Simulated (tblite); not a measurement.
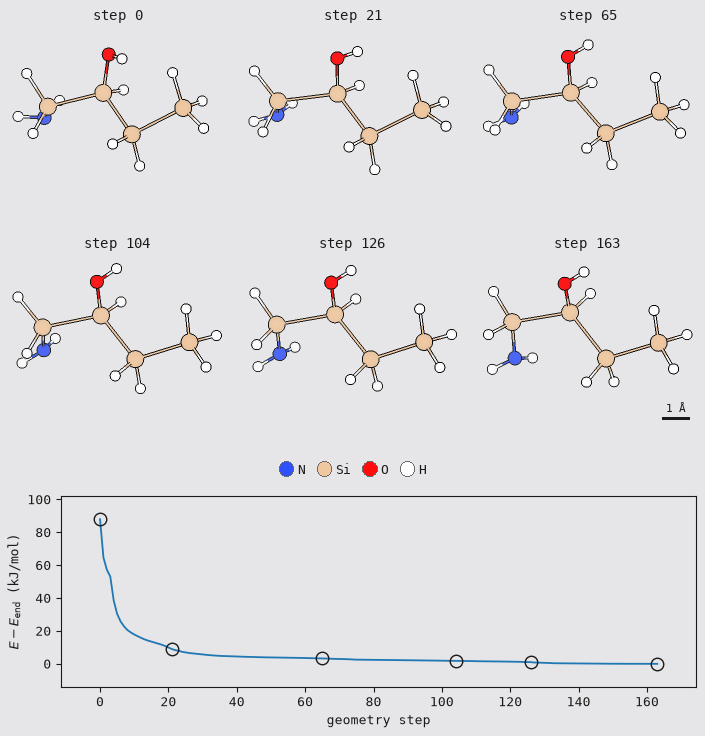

Frames of a relaxation of Si₄NH₁₁O, marked on the history of the run. Style: ball-and-stick. Shown at a tilt.

Theory: tblite 0.8.0, GFN2-xTB geometry optimisation, gas phase. 

Describe the path.

The energy falls by 88.0 kJ/mol in 163 geometry steps. The atom that moves furthest after the best rigid fit is an H atom (1.17 Å). By element the largest moves are H 1.17 Å, N 0.72 Å, O 0.66 Å, Si 0.54 Å. Among the contacts that change: Si–Si 2.196 → 2.302 Å, Si–Si 2.254 → 2.328 Å, O–Si 1.714 → 1.643 Å, N–Si 1.798 → 1.729 Å. Bond angles that change, for instance: Si–Si–O 114.3° → 100.6°, Si–Si–Si 103.6° → 116.6°, Si–O–H 111.2° → 122.7°. Among other motions, groups turn about O–Si by about 60°, Si–Si by about 55°. The run took 2.5 s on 1 thread of Arm Neoverse N1 (shared host). From step 0 to 21: an H atom moves most (0.39 Å), energy −79.0 kJ/mol. From step 21 to 65: an H atom moves most (0.35 Å), energy −5.72 kJ/mol. From step 65 to 104: an H atom moves most (0.42 Å), energy −1.47 kJ/mol. From step 104 to 126: an H atom moves most (0.41 Å), energy −0.79 kJ/mol. From step 126 to 163: an H atom moves most (0.47 Å), energy −1.03 kJ/mol.
